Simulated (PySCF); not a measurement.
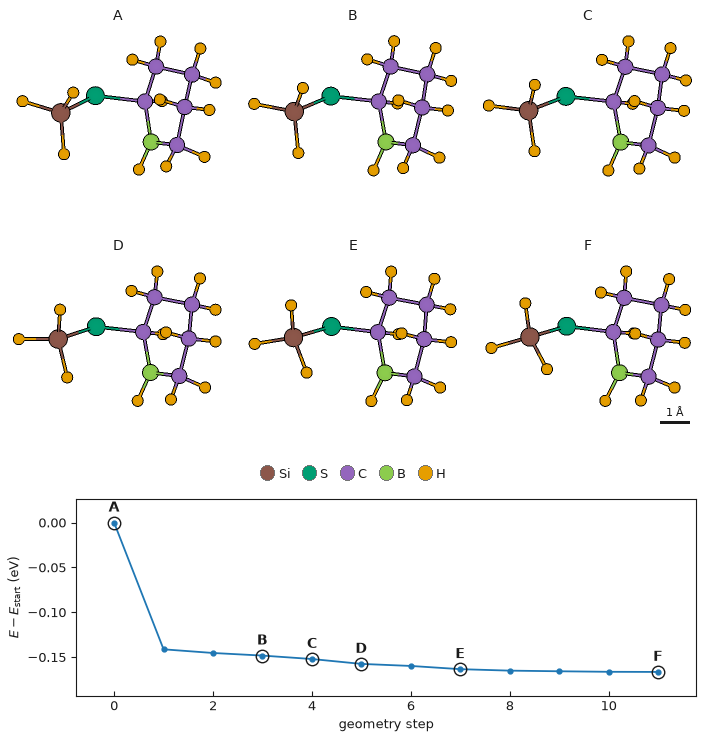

Frames of a relaxation of C5H13BSSi, marked on the history of the run. The picture is a ball-and-stick view, seen at a tilt.

The start comes from GFN2-xTB.

All numbers below come from PBE0-D3(BJ)/def2-SVP geometry optimisation, gas phase (PySCF). 

### Describe the path.

An H atom moves most after the best rigid fit: 1.01 Å. By element the largest moves are H 1.01 Å, Si 0.24 Å, C 0.15 Å, S 0.14 Å, B 0.08 Å. Among the contacts that change: H–Si 1.459 → 1.500 Å, B–H 1.171 → 1.211 Å, C–H 1.097 → 1.112 Å, C–S 1.856 → 1.841 Å. Bond angles that change, for instance: B–C–H 107.3° → 101.1°, S–Si–H 102.8° → 107.9°, Si–S–C 102.8° → 98.5°. Among other motions, torsion angles change about S–Si by about 30°. Over 11 geometry steps the energy falls by 0.166 eV. From step 0 to 3: an H atom moves most (0.26 Å), energy −0.148 eV. From step 3 to 4: an H atom moves most (0.16 Å), energy −0.004 eV. From step 4 to 5: an H atom moves most (0.26 Å), energy −0.005 eV. From step 5 to 7: an H atom moves most (0.25 Å), energy −0.006 eV. From step 7 to 11: an H atom moves most (0.23 Å), energy −0.003 eV.

Timing: the PBE0-D3(BJ)/def2-SVP geometry optimisation behind this (21 atoms in its input) needed 6.2 min of wall time on one thread (processor not recorded).
